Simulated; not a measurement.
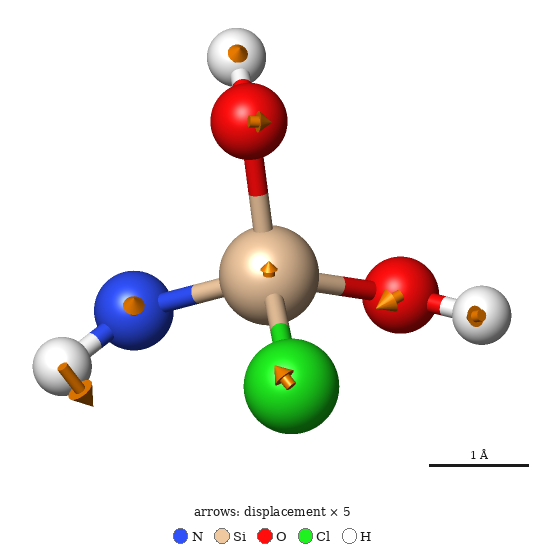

A relaxation of SiNH₃O₂Cl (multiplicity 2). The starting structure is drawn; orange arrows show the displacements, 5 times their true length. The two geometries are superimposed by the best rigid fit.

A ball-and-stick model, seen face on.

The start comes from PBE-D4/def2-SVP.

Level of theory: UKS PBE0-D4/def2-TZVP.

Input file:
```yaml
crystal:
  periodic: [false, false, false]
  atoms:
    - {symbol: N, position_ang: [-0.873431, 0.649107, 1.258074]}
    - {symbol: Si, position_ang: [0.038098, 0.086811, -0.122123]}
    - {symbol: O, position_ang: [1.589513, -0.132617, 0.433181]}
    - {symbol: O, position_ang: [-0.697447, -1.316725, -0.650204]}
    - {symbol: Cl, position_ang: [0.074758, 1.306132, -1.806253]}
    - {symbol: H, position_ang: [-1.531232, 1.418208, 1.031137]}
    - {symbol: H, position_ang: [2.280699, -0.078633, -0.249767]}
    - {symbol: H, position_ang: [-0.788858, -1.989383, 0.050055]}
basis:
  gaussian: {orbitals: def2-TZVP}
magnetization: {spin_polarized: true, initial_magnetization: 1}
hamiltonian: {xc: pbe0, dispersion: d4}
relax: {f_tol: 0.005, max_steps: 150}
```

Launched with:
```bash
dft run in.yaml --threads 4 --pin off --events-out ev --progress --plain --max-ram 10444MiB
```

### What did the optimiser do to the structure, and how much energy did it gain?

H6 moves most after the best rigid fit: 0.12 Å. By element the largest moves are H 0.12 Å, O 0.06 Å, Cl 0.06 Å, N 0.05 Å, Si 0.03 Å. Near-neighbour distances that change, for instance: Si2–O4 1.670 → 1.628 Å, Si2–O3 1.662 → 1.625 Å, Si2–Cl5 2.080 → 2.048 Å, N1–H6 1.037 → 1.020 Å. Among the angles between lasting bonds that change: Si2–O4–H8 113.2° → 116.6°, Si2–O3–H7 114.9° → 118.0°, Si2–N1–H6 113.4° → 116.3°. Over 12 accepted moves (13 points after the start) the energy falls by 0.085 eV. Largest force component: 0.88 eV/Å at the start, 0.0027 eV/Å at the end. The line search rejected the trial step at point 12 of the run, counted from 0.

Run time: the PBE0-D4/def2-TZVP relaxation behind this (8 atoms in its input) took 66 s of wall time on 4 threads of Arm Neoverse V1. The host was shared with other jobs. The program was a development build.
